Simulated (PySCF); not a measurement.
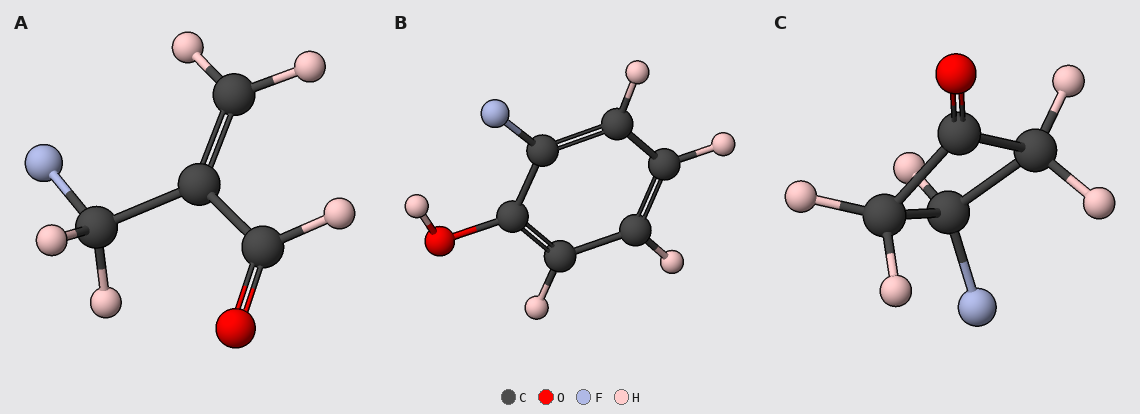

Simulated data, not a measurement (program: PySCF).

Question: Match each picture to its SMILES.
(1) O=C1CC(F)C1
(2) C=C(C=O)CF
(3) Oc1ccccc1F

Answer: A is (2), B is (3), C is (1).

Cost: 3 timed runs behind this (inputs of 11 to 13 atoms) took 17 to 38 s of wall time each, on one thread (processor not recorded).
